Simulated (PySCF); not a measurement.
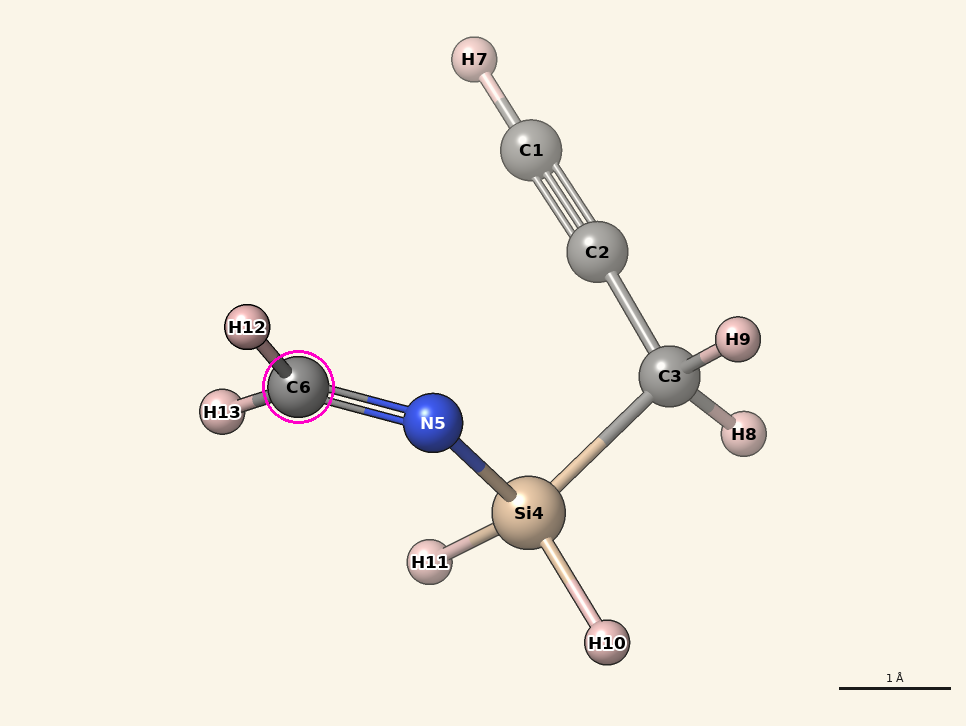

Orthographic view. Depth is shown by fading: the farther an atom, the more it takes the colour of the background. The geometry was computed by an optimisation with PBE0-D3(BJ)/def2-SVP. No frequency run is at hand to confirm it as a minimum.

Question: Name the neighbours of the circled atom.

Answer: The circled atom is C6; it is bonded to N5, H12, H13.

Question: Which atom is nearest the viewer?

Answer: H12, 2.3 Å in front of the mean position.

Question: What is the shortest path along bonds from the circled atom to C1?

Answer: C6–N5–Si4–C3–C2–C1, 5 bonds; through space the two are 4.30 Å apart.

Question: Which atom is farthest from the viewer?

Answer: H7, 2.1 Å behind the mean position.

Time and hardware: the PBE0-D3(BJ)/def2-SVP geometry optimisation behind this (13 atoms in its input) took 39 s (wall time) on one thread of Arm Neoverse V1, with a peak memory of 0.51 GiB. The host was shared with other jobs, which can slow a run.
